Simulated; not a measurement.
**Ag(100) + 3 layers Fe(100) / 5.0 Å vacuum / Ag(100) under bias**

What do a few layers of another metal do to the tunnel current? Case: Ag(100) + 3 layers Fe(100) / 5.0 Å vacuum / Ag(100).

Program: an electronic-structure code. Level of theory: plane-wave DFT, PBE, PAW files, collinear spin; density and current solved under bias between two reservoirs (Landauer), atoms on ideal sites. Results are calculated unless marked as measured.

## 1. Starting point

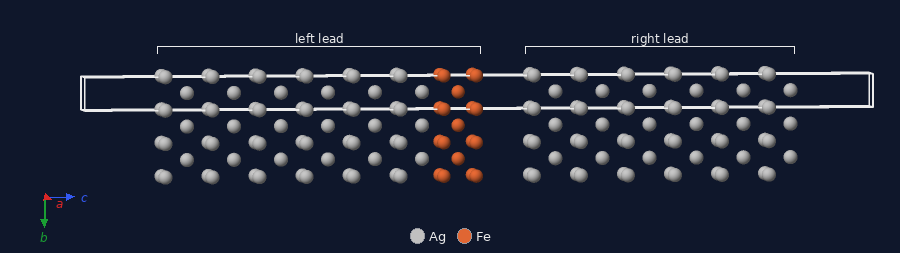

Start, viewed from the side, with the c axis across the page; silver light grey, iron orange. 1×3×1 cells are drawn. Some periodic images of atoms are drawn too.

The cell holds 27 atoms: 24 Ag and 3 Fe. Its edges and angles: a = 2.889 Å, b = 2.889 Å, c = 68.496 Å, α = 90.0°, β = 90.0°, γ = 90.0°. It derives from Ag and Fe. Regions: left lead, 15 atoms (12 Ag and 3 Fe); right lead, 12 atoms (12 Ag). Vacuum lies along c.

## 2. The bias sweep

The density is solved on a 7×7 mesh with one point along the slab's normal, since vacuum closes the cell; the transmission takes a finer 14×14 mesh, because tunnelling weighs small parts of the zone. The current is taken at 300 K, and the energy step of 0.036 eV resolves that Fermi function; the density is filled with the wider smearing of 0.1 eV, which the coarser mesh needs. The outer part of each lead acts as a reservoir. Both signs of the bias are run because the two electrodes differ.

File input.yaml:

```yaml
crystal:
  lattice:
    - [2.8893797293, 0.0, 0.0]
    - [0.0, 2.8893797293, 0.0]
    - [0.0, 0.0, 68.496353288]
  atoms:
    - { symbol: Ag, position: [0.0, 0.0, 0.1021952216] }
    - { symbol: Ag, position: [0.5, 0.5, 0.1320230869] }
    - { symbol: Ag, position: [0.0, 0.0, 0.1618509522] }
    - { symbol: Ag, position: [0.5, 0.5, 0.1916788175] }
    - { symbol: Ag, position: [0.0, 0.0, 0.2215066828] }
    - { symbol: Ag, position: [0.5, 0.5, 0.2513345481] }
    - { symbol: Ag, position: [0.0, 0.0, 0.2811624134] }
    - { symbol: Ag, position: [0.5, 0.5, 0.3109902787] }
    - { symbol: Ag, position: [0.0, 0.0, 0.340818144] }
    - { symbol: Ag, position: [0.5, 0.5, 0.3706460093] }
    - { symbol: Ag, position: [0.0, 0.0, 0.4004738746] }
    - { symbol: Ag, position: [0.5, 0.5, 0.4303017399] }
    - { symbol: Fe, position: [0.0, 0.0, 0.4555128727], spin: 3.0 }
    - { symbol: Fe, position: [0.5, 0.5, 0.476107273], spin: 3.0 }
    - { symbol: Fe, position: [0.0, 0.0, 0.4967016732], spin: 3.0 }
    - { symbol: Ag, position: [0.0, 0.0, 0.5696982601] }
    - { symbol: Ag, position: [0.5, 0.5, 0.5995261254] }
    - { symbol: Ag, position: [0.0, 0.0, 0.6293539907] }
    - { symbol: Ag, position: [0.5, 0.5, 0.659181856] }
    - { symbol: Ag, position: [0.0, 0.0, 0.6890097213] }
    - { symbol: Ag, position: [0.5, 0.5, 0.7188375866] }
    - { symbol: Ag, position: [0.0, 0.0, 0.7486654519] }
    - { symbol: Ag, position: [0.5, 0.5, 0.7784933172] }
    - { symbol: Ag, position: [0.0, 0.0, 0.8083211825] }
    - { symbol: Ag, position: [0.5, 0.5, 0.8381490478] }
    - { symbol: Ag, position: [0.0, 0.0, 0.8679769131] }
    - { symbol: Ag, position: [0.5, 0.5, 0.8978047784] }
magnetization:
  spin_polarized: true
kpoints:
  mp_grid: { grid: [7, 7, 1] }
hamiltonian:
  xc: pbe
scf:
  occupations: { method: fermi_dirac, width: 0.1 }
  max_iter: 80
output:
  current_voltage:
    leads: [[5, 7], [20, 22]]
    bias: [0.5, -0.5, 1.0, -1.0]
    kmesh: [14, 14]
    de: 0.036
    electrode_ends: [14, 15]
  write_potential: true
  write_density: true
  volumetric_format: npy
  elf: true
```

On the command line:

```console
> dft run input.yaml --threads 4 --pin off --max-ram 15360MiB --backend cpu --events-out ev --progress --plain --runs-dir out
```

Numbers of over 12 decimals in the logs are rounded to 6 here.

The program printed:

```text
Engine: dft, aarch64-unknown-linux-gnu
Pseudopotentials: kind: paw
Pseudopotential: Ag, paw, valence charge 19, recommended cutoff 420 eV (normal), Ag.paw
Pseudopotential: Fe, paw, valence charge 16, recommended cutoff 420 eV (normal), Fe.paw
Functional definition: PBE
  parameter kappa = 0.804
  parameter beta = 0.066725
  exchange = pbe_x(kappa = kappa, mu = beta*pi^2/3)
  correlation = pbe_c(beta = beta)
Crystal: 27 atoms, lattice volume = 571.843 Å³
Basis set: ecut = 420 eV, 11121 PW (Γ)
Bands: 308, of which v1, the nominal top of the filled ones, is band 252 counted from 1 (251 counted from 0)
Symmetry: 8 space group operations
Space group: P4mm (ITA 99), of the structure as read, at distance tolerance 8.3e-5 Å
Magnetic group: BNS 99.163 (UNI 823), of the structure as read, at distance tolerance 8.3e-5 Å
k-points: 10 of 49
Non-local potential: Ag, projectors of the file, l = 0: 3, l = 1: 2, l = 2: 2, l = 3: 1
Non-local potential: Fe, projectors of the file, l = 0: 3, l = 1: 2, l = 2: 3, l = 3: 1
PAW form: soft (Blöchl's): semilocal exchange-correlation on the pseudo side does not see the compensation charge
PAW one-centre angular grid: Ag, 590 points (default); XC on 64 Gauss nodes
PAW one-centre angular grid: Fe, 590 points (default); XC on 64 Gauss nodes
Starting moments: Σ|m| = 9 μB on 3 of 27 sites
Initial wavefunctions: pseudopotential atomic-orbital guess
Functional: x = pbe(κ = 0.804, μ = 0.219515), c = pbe(β = 0.066725)
SCF iter   1: F=—  HF=-195617.264223 eV  |F-HF|=—  |Δ(HF+E_count)|=         —  Δρ=3.87e-2 (↑3.25e-2 ↓3.87e-2)  dr2=4.30e2  dr2_m=6.52e-1  M=7.169 μB ∫|m|=7.353 μB  β_m=0.30  ethr=3.10e-3  ⟨swp⟩=5.7  Hψ=22312  notcnv=0  defer=219
Mixer restart at iter 1: flushing history
preconditioner: auto → LDOS  [metal: Δε(μ)=0.039 eV  Ē_g=9.374 eV  σ=0.100 eV  W_gap=0.10  n_scr=190 (ndim 8)  ℏωp=26.4 eV  f_vac=0.203  D(μ)=10.56/eV (n_scr^D=38)]
spin=Collinear: LDOS preconditioning applied to the charge; magnetization (m = ρ↑ − ρ↓) channel mixes plain (no charge-response kernel on spin).
SCF iter   2: F=—  HF=-195610.392015 eV  |F-HF|=—  |Δ(HF+E_count)|=    6.87e0  Δρ=1.76e-2 (↑1.70e-2 ↓1.76e-2)  dr2=1.00e2  dr2_m=1.69e-1  M=7.807 μB ∫|m|=8.061 μB  β_m=0.37  ethr=3.10e-3  ⟨swp⟩=2.0  Hψ=10244  notcnv=0  defer=729
SCF iter   3: F=—  HF=-195611.223521 eV  |F-HF|=—  |Δ(HF+E_count)|=   8.32e-1  Δρ=7.63e-3 (↑7.63e-3 ↓7.31e-3)  dr2=2.37e0  dr2_m=1.83e-1  M=8.332 μB ∫|m|=8.631 μB  β_m=0.41  ethr=3.10e-3  ⟨swp⟩=2.1  Hψ=7751  notcnv=0  defer=724
SCF iter   4: F=—  HF=-195611.678015 eV  |F-HF|=—  |Δ(HF+E_count)|=   4.54e-1  Δρ=4.77e-3 (↑4.77e-3 ↓4.35e-3)  dr2=1.29e0  dr2_m=7.92e-2  M=8.441 μB ∫|m|=8.776 μB  β_m=0.59  ethr=4.71e-4  ⟨swp⟩=2.0  Hψ=7301  notcnv=0  defer=714
SCF iter   5: F=—  HF=-195611.910835 eV  |F-HF|=—  |Δ(HF+E_count)|=   2.33e-1  Δρ=3.00e-3 (↑3.00e-3 ↓2.81e-3)  dr2=1.61e-1  dr2_m=4.07e-3  M=8.330 μB ∫|m|=8.716 μB  β_m=0.46  ethr=2.57e-4  ⟨swp⟩=2.0  Hψ=9476  notcnv=0  defer=716
SCF iter   6: F=—  HF=-195611.885461 eV  |F-HF|=—  |Δ(HF+E_count)|=   2.54e-2  Δρ=5.31e-4 (↑5.30e-4 ↓5.31e-4)  dr2=2.70e-2  dr2_m=5.73e-4  M=8.334 μB ∫|m|=8.735 μB  β_m=0.58  ethr=3.19e-5  ⟨swp⟩=2.0  Hψ=10253  notcnv=0  defer=716
SCF iter   7: F=—  HF=-195611.890766 eV  |F-HF|=—  |Δ(HF+E_count)|=   5.31e-3  Δρ=2.27e-4 (↑1.96e-4 ↓2.27e-4)  dr2=4.76e-4  dr2_m=1.43e-4  M=8.308 μB ∫|m|=8.723 μB  β_m=0.69  ethr=5.35e-6  ⟨swp⟩=1.9  Hψ=6554  notcnv=0  defer=716
SCF iter   8: F=—  HF=-195611.891373 eV  |F-HF|=—  |Δ(HF+E_count)|=   6.07e-4  Δρ=5.99e-5 (↑4.50e-5 ↓5.99e-5)  dr2=9.87e-5  dr2_m=4.10e-6  M=8.303 μB ∫|m|=8.723 μB  β_m=0.66  ethr=9.45e-8  ⟨swp⟩=3.0  Hψ=10055  notcnv=0  defer=716
SCF iter   9: F=—  HF=-195611.891376 eV  |F-HF|=—  |Δ(HF+E_count)|=   3.08e-6  Δρ=3.43e-5 (↑3.43e-5 ↓2.85e-5)  dr2=3.02e-5  dr2_m=9.79e-7  M=8.303 μB ∫|m|=8.724 μB  β_m=0.60  ethr=1.96e-8  ⟨swp⟩=2.0  Hψ=9439  notcnv=0  defer=716
SCF iter  10: F=—  HF=-195611.891375 eV  |F-HF|=—  |Δ(HF+E_count)|=   6.52e-7  Δρ=9.38e-6 (↑7.45e-6 ↓9.38e-6)  dr2=4.90e-6  dr2_m=1.45e-7  M=8.303 μB ∫|m|=8.724 μB  β_m=0.64  ethr=6.00e-9  ⟨swp⟩=2.0  Hψ=10164  notcnv=0  defer=716
SCF iter  11: F=—  HF=-195611.891376 eV  |F-HF|=—  |Δ(HF+E_count)|=   8.80e-7  Δρ=5.90e-6 (↑5.90e-6 ↓4.83e-6)  dr2=8.65e-7  dr2_m=5.91e-8  M=8.304 μB ∫|m|=8.724 μB  β_m=0.64  ethr=9.72e-10  ⟨swp⟩=2.1  Hψ=8260  notcnv=0  defer=716
SCF iter  12: F=—  HF=-195611.891376 eV  |F-HF|=—  |Δ(HF+E_count)|=   1.99e-7  Δρ=2.00e-6 (↑1.73e-6 ↓2.00e-6)  dr2=2.92e-7  dr2_m=9.59e-9  M=8.304 μB ∫|m|=8.724 μB  β_m=0.66  ethr=1.72e-10  ⟨swp⟩=2.0  Hψ=10059  notcnv=0  defer=716
SCF iter  13: F=—  HF=-195611.891376 eV  |F-HF|=—  |Δ(HF+E_count)|=   1.49e-8  Δρ=1.22e-6 (↑1.22e-6 ↓7.61e-7)  dr2=7.48e-8  dr2_m=2.28e-9  M=8.304 μB ∫|m|=8.724 μB  β_m=0.62  ethr=5.80e-11  ⟨swp⟩=2.0  Hψ=7574  notcnv=0  defer=716
SCF iter  14: F=-195611.891376 eV  HF=-195611.891376 eV  |F-HF|=2.53e-8  |Δ(HF+E_count)|=   1.16e-9  Δρ=1.40e-6 (↑5.61e-7 ↓1.40e-6)  dr2=2.74e-8  dr2_m=2.20e-9  M=8.304 μB ∫|m|=8.724 μB  ethr=1.48e-11  ⟨swp⟩=12.3  Hψ=29668  notcnv=0
SCF 1 converged in 14 iterations: F = -195611.891376 eV  dr2 = 2.74e-8
  greatest PAW one-centre occupation: 1.003 electrons in one spin orbital (limit 2), on the Fe atom at site 14 (counted from 0), in its partial waves of l = 1
bias +0 V, iteration  1: dr2 7.58e-2 eV, mean Fermi level 12.6624 eV
bias +0 V, iteration  2: dr2 3.36e-2 eV, mean Fermi level 12.6625 eV
bias +0 V, iteration  3: dr2 4.36e-3 eV, mean Fermi level 12.6645 eV
bias +0 V, iteration  4: dr2 3.48e-4 eV, mean Fermi level 12.6654 eV
bias +0 V, iteration  5: dr2 7.22e-5 eV, mean Fermi level 12.6653 eV
bias +0 V, iteration  6: dr2 1.12e-4 eV, mean Fermi level 12.6656 eV
bias +0 V, iteration  7: dr2 1.35e-5 eV, mean Fermi level 12.6655 eV
bias +0 V, iteration  8: dr2 1.94e-6 eV, mean Fermi level 12.6655 eV
bias +0 V, iteration  9: dr2 2.79e-6 eV, mean Fermi level 12.6654 eV
bias +0 V, iteration 10: dr2 5.40e-7 eV, mean Fermi level 12.6654 eV
bias +0 V, iteration 11: dr2 4.69e-8 eV, mean Fermi level 12.6654 eV
bias +0.5 V, iteration  1: dr2 5.92e1 eV, mean Fermi level 12.5725 eV
bias +0.5 V, iteration  2: dr2 1.00e1 eV, mean Fermi level 12.6068 eV
bias +0.5 V, iteration  3: dr2 1.84e-1 eV, mean Fermi level 12.6488 eV
bias +0.5 V, iteration  4: dr2 1.03e-1 eV, mean Fermi level 12.6550 eV
bias +0.5 V, iteration  5: dr2 1.23e-2 eV, mean Fermi level 12.6519 eV
bias +0.5 V, iteration  6: dr2 1.30e-3 eV, mean Fermi level 12.6503 eV
bias +0.5 V, iteration  7: dr2 2.03e-4 eV, mean Fermi level 12.6499 eV
bias +0.5 V, iteration  8: dr2 1.82e-5 eV, mean Fermi level 12.6502 eV
bias +0.5 V, iteration  9: dr2 3.34e-6 eV, mean Fermi level 12.6500 eV
bias +0.5 V, iteration 10: dr2 8.22e-6 eV, mean Fermi level 12.6502 eV
bias +0.5 V, iteration 11: dr2 2.03e-7 eV, mean Fermi level 12.6501 eV
bias +0.5 V, iteration 12: dr2 1.39e-7 eV, mean Fermi level 12.6501 eV
bias +0.5 V, iteration 13: dr2 3.92e-8 eV, mean Fermi level 12.6501 eV
bias -0.5 V, iteration  1: dr2 4.37e-2 eV, mean Fermi level 12.6778 eV
bias -0.5 V, iteration  2: dr2 3.43e-2 eV, mean Fermi level 12.6749 eV
bias -0.5 V, iteration  3: dr2 2.87e-3 eV, mean Fermi level 12.6780 eV
bias -0.5 V, iteration  4: dr2 1.43e-3 eV, mean Fermi level 12.6772 eV
bias -0.5 V, iteration  5: dr2 5.92e-5 eV, mean Fermi level 12.6782 eV
bias -0.5 V, iteration  6: dr2 1.17e-4 eV, mean Fermi level 12.6779 eV
bias -0.5 V, iteration  7: dr2 2.51e-5 eV, mean Fermi level 12.6782 eV
bias -0.5 V, iteration  8: dr2 2.47e-6 eV, mean Fermi level 12.6780 eV
bias -0.5 V, iteration  9: dr2 1.91e-6 eV, mean Fermi level 12.6780 eV
bias -0.5 V, iteration 10: dr2 1.70e-6 eV, mean Fermi level 12.6780 eV
bias -0.5 V, iteration 11: dr2 8.02e-8 eV, mean Fermi level 12.6780 eV
bias +1 V, iteration  1: dr2 3.21e-1 eV, mean Fermi level 12.6262 eV
bias +1 V, iteration  2: dr2 4.37e-2 eV, mean Fermi level 12.6316 eV
bias +1 V, iteration  3: dr2 7.62e-3 eV, mean Fermi level 12.6317 eV
bias +1 V, iteration  4: dr2 9.00e-3 eV, mean Fermi level 12.6362 eV
bias +1 V, iteration  5: dr2 1.84e-4 eV, mean Fermi level 12.6338 eV
bias +1 V, iteration  6: dr2 5.17e-5 eV, mean Fermi level 12.6338 eV
bias +1 V, iteration  7: dr2 2.92e-5 eV, mean Fermi level 12.6336 eV
bias +1 V, iteration  8: dr2 1.07e-5 eV, mean Fermi level 12.6336 eV
bias +1 V, iteration  9: dr2 9.80e-7 eV, mean Fermi level 12.6336 eV
bias +1 V, iteration 10: dr2 1.08e-7 eV, mean Fermi level 12.6336 eV
bias +1 V, iteration 11: dr2 7.46e-8 eV, mean Fermi level 12.6336 eV
bias -1 V, iteration  1: dr2 1.98e-1 eV, mean Fermi level 12.6882 eV
bias -1 V, iteration  2: dr2 1.10e-1 eV, mean Fermi level 12.6871 eV
bias -1 V, iteration  3: dr2 1.58e-2 eV, mean Fermi level 12.6933 eV
bias -1 V, iteration  4: dr2 1.23e-2 eV, mean Fermi level 12.6900 eV
bias -1 V, iteration  5: dr2 1.69e-3 eV, mean Fermi level 12.6921 eV
bias -1 V, iteration  6: dr2 1.25e-3 eV, mean Fermi level 12.6915 eV
bias -1 V, iteration  7: dr2 2.91e-4 eV, mean Fermi level 12.6919 eV
bias -1 V, iteration  8: dr2 1.21e-5 eV, mean Fermi level 12.6919 eV
bias -1 V, iteration  9: dr2 1.00e-5 eV, mean Fermi level 12.6919 eV
bias -1 V, iteration 10: dr2 1.30e-5 eV, mean Fermi level 12.6920 eV
bias -1 V, iteration 11: dr2 6.36e-6 eV, mean Fermi level 12.6919 eV
bias -1 V, iteration 12: dr2 8.21e-8 eV, mean Fermi level 12.6919 eV
transmission: 285 of 2808 steps passed
transmission: 566 of 2808 steps passed
[...]
transmission: 2808 of 2808 steps passed
WARN: The output density's exchange-correlation potential varies sharply where the density is thin. Do not read a vacuum level from v_tot or v_xc, or from such a field of the output density. On a cell that repeats whose density bears no net charge and no dipole along the vacuum's axis use v_es (v_loc + v_h of the components); under efield.dipole_correction with no amplitude use v_es + v_field, which holds any externa [...]
SCF converged after 14 iterations
Magnetization: 8.3037 μB (256.1518 up, 247.8482 down)
Absolute magnetization: 8.7271 μB (∫|ρ↑−ρ↓|, with the PAW one-centre terms)
Spin contamination: 0.4887 ħ² per cell (⟨S²⟩ above its minimum at these occupations)
Per-site moments (μB) at R_I (Å): [(0.000940694, 1.191869), (0.00110234, 1.191869), (0.000868048, 1.191869), (0.000595614, 1.191869), (0.00104437, 1.191869), (0.00126991, 1.191869), (0.000506805, 1.191869), (-0.000338753, 1.191869), (0.00166145, 1.191869), (0.000156932, 1.191869), (-0.000865477, 1.191869), (0.044447, 1.103493), (2.748352, 1.024144), (2.448772, 1.024144), (2.987454, 1.024144), (-9.347756742416892e-6,  [...]
Free energy (F): -195611.891376 eV
Harris-Foulkes:  -195611.891376 eV  (|F-HF|=2.53e-8)
Internal energy: -195611.595045 eV  (E = F + TS)
E sigma→0 (E₀):  -195611.743210 eV
Entropy (-TS):   -0.296332 eV (-10.975 meV/atom)
Fermi energy:    12.654205 eV
--- Per-component energies (eV) ---
  E_band       = -8689.867198
  E_kinetic    = 13702.516586
  E_local      = -887400.269821  (includes V_loc(G=0)·N_el)
  E_nonlocal   = 2586.333914
  E_hartree    = 439647.045693
  E_xc         = -4787.730689
  E_vxc        = -6089.158060  (∫ρ·V_xc dr)
  E_paw        = -97753.568955  (= ΣΔE_a)
  E_vpaw       = -10783.369051  (= ΣTr[D̂ρ^β])
  E_aug_tail   = 0.010335  (compensation charges beyond the density's cutoff)
  E_ewald      = 338394.067892
  E_smearing   = -0.296332  (= −TS)
  E_closure    = -0.000000  (closes the sum)
  Σ components = -195611.891376   (vs F -195611.891376, Δ=0.00e0)
--- Band table (eV; the first three rows and the last of 20) ---
  k-point 0 ↑: bands = [... 248 lower, 10.0261, 10.0846, 10.0846, 10.2687, 10.4152, 10.4152, 10.6176, 10.7997, ... 52 higher]
  k-point 1 ↑: bands = [... 248 lower, 10.0671, 10.0922, 10.2734, 10.5514, 10.6613, 10.7872, 10.8107, 10.9141, ... 52 higher]
  k-point 2 ↑: bands = [... 248 lower, 10.3280, 10.5417, 10.7693, 10.8973, 10.9808, 11.0987, 11.1625, 11.2655, ... 52 higher]
  k-point 9 ↓: bands = [... 248 lower, 14.4514, 14.5543, 14.8068, 14.8965, 14.9028, 15.0752, 15.2258, 15.3220, ... 52 higher]
--- Current–voltage curve ---
  leads      : [5, 7] from 7.00 to 29.47 and [20, 22] from 39.02 to 61.50 Å, reservoirs outside 21.30 and 47.19
  electrodes : end at 34.02 and 39.02 Å
  density    : 328 bands, filled at a thermal energy of 1.000e-1 eV; current at 300 K
  bias (V)   current (A)   every other point   every other energy   edges, levels   drop (V)   electrons moved   misfit (meV)   iterations
        +0      0.0000e0            0.0000e0             0.0000e0        0.0000e0     +0.000            0.00e0           90.8   11
      +0.5     2.5724e-6           2.8715e-6            2.5700e-6      1.0572e-11     +0.469           8.54e-3           92.3   13
      -0.5    -3.0731e-6          -2.7846e-6           -3.0789e-6      2.8415e-10     -0.468          -6.88e-3           88.3   11
        +1     4.9688e-6           5.2934e-6            4.9850e-6      5.8407e-11     +0.939           1.75e-2           93.6   11
        -1    -6.0663e-6          -5.8984e-6           -6.0726e-6      4.7401e-11     -0.933          -1.32e-2           87.1   12
  At 0 V the conductance is 6.1012e-6 S, 7.3081e13 S/m².
```

Run time: 36 min. Hardware: 4 threads of Arm Neoverse V2, shared host; peak memory 6.3 GiB; 2.3 h of CPU time.

In the SCF lines HF is the Harris–Foulkes energy and dr2 the Hartree energy of the density residual, in eV; the loop may stop once dr2 is under the threshold and the program's other checks hold. Hψ counts applications of the Hamiltonian.

Numbers from this step:

| Quantity | Value |
| --- | --- |
| free energy | -195611.8914 eV |
| energy at zero smearing | -195611.7432 eV |
| Fermi energy | 12.65 eV |
| magnetization | 8.304 μB |
| absolute magnetization | 8.727 μB |
| conductance at 0 V | 7.31e13 S/m² |
| conductance at 0 V per cell | 0.07874 G₀ |
| current at 0.5 V | 2.57e-6 A |
| voltage drop at 0.5 V | 0.4693 V |
| current at -0.5 V | -3.07e-6 A |
| voltage drop at -0.5 V | -0.4680 V |
| current at 1 V | 4.97e-6 A |
| voltage drop at 1 V | 0.9388 V |
| current at -1 V | -6.07e-6 A |
| voltage drop at -1 V | -0.9326 V |
| cell area | 8.349 Å² |

Cell area 8.349 Å². Table of current through one cell by bias:

```tsv
bias (V)	I (μA)	current ampere up (μA)	current_ampere down (μA)
-1.000	-6.07	-3.13	-2.94
-0.500	-3.07	-1.53	-1.55
0.000	0	0	0
0.500	2.57	1.44	1.13
1.000	4.97	2.87	2.10
```

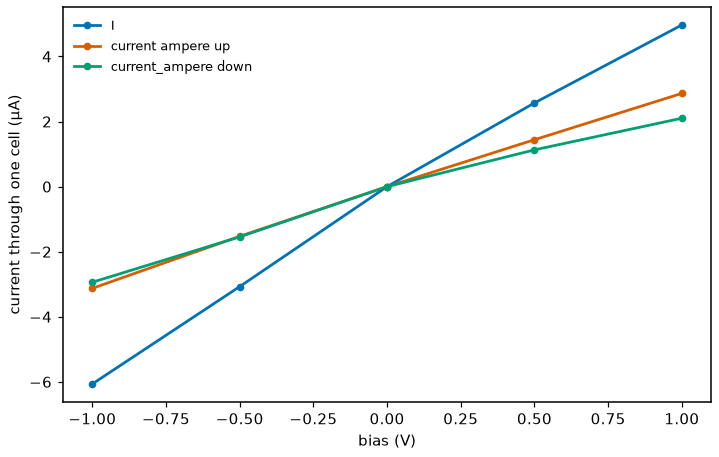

Current through one cell against bias.

Curves for up to five of the biases; the window between the two Fermi levels is ±V/2. Table of transmission per spin, zone mean, spin up by energy, zero at the mean Fermi level; read off at these points:

```tsv
energy (eV)	0 V	0.5 V	-0.5 V	1 V	-1 V
-0.75	-	-	-	0.0177	0.0385
-0.50	-	0.0552	0.0481	0.0356	0.0494
-0.25	0.0604	0.0546	0.0618	0.0779	0.0627
0.00	0.0777	0.0742	0.0783	0.0672	0.0788
0.25	0.0977	0.0951	0.0981	0.0905	0.0978
0.50	-	0.119	0.120	0.115	0.119
0.75	-	-	-	0.141	0.138
```

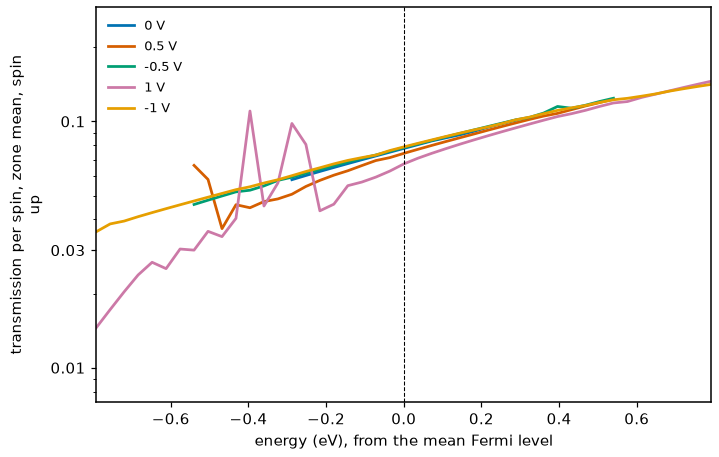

Transmission per spin, zone mean, spin up against energy.

Curves for up to five of the biases; the window between the two Fermi levels is ±V/2. The transmission per spin, zone mean, spin down by energy, zero at the mean Fermi level; read off at these points:

```tsv
energy (eV)	0 V	0.5 V	-0.5 V	1 V	-1 V
-0.792	-	-	-	0.00543	0.0215
-0.648	-	-	-	0.00846	0.0287
-0.504	-	0.0318	0.0510	0.0344	0.0287
-0.360	-	0.0264	0.0368	0.0479	0.124
-0.252	0.0577	0.0446	0.0446	0.0313	0.0554
-0.216	0.0480	0.0431	0.0675	0.0250	0.0473
-0.108	0.0594	0.0564	0.120	0.0377	0.0602
-0.072	0.0426	0.0597	0.0784	0.0489	0.0777
0.000	0.0814	0.0610	0.0529	0.0520	0.0699
0.072	0.153	0.0545	0.0685	0.0439	0.0791
0.216	0.0606	0.0725	0.0657	0.0769	0.105
0.252	0.0906	0.105	0.0837	0.0667	0.0955
0.360	-	0.0913	0.105	0.0581	0.0686
0.504	-	0.0940	0.0915	0.143	0.0678
0.648	-	-	-	0.0707	0.0974
0.792	-	-	-	0.110	0.113
```

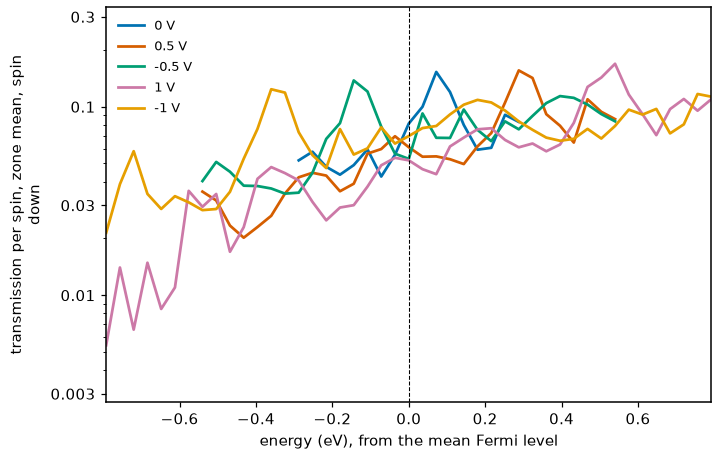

Transmission per spin, zone mean, spin down, plotted against energy.

(Continued in part 2 of 2.)

[Logs are printed without paths, hosts, clocks, repeated set-up lines and the standing remarks that a program may print on its own settings, such as how far it seeks lower states.]

[Hosts, paths, dates, database ids (printed as entryN), source tags and the programs' standing remarks are cut or masked in the printed files.]
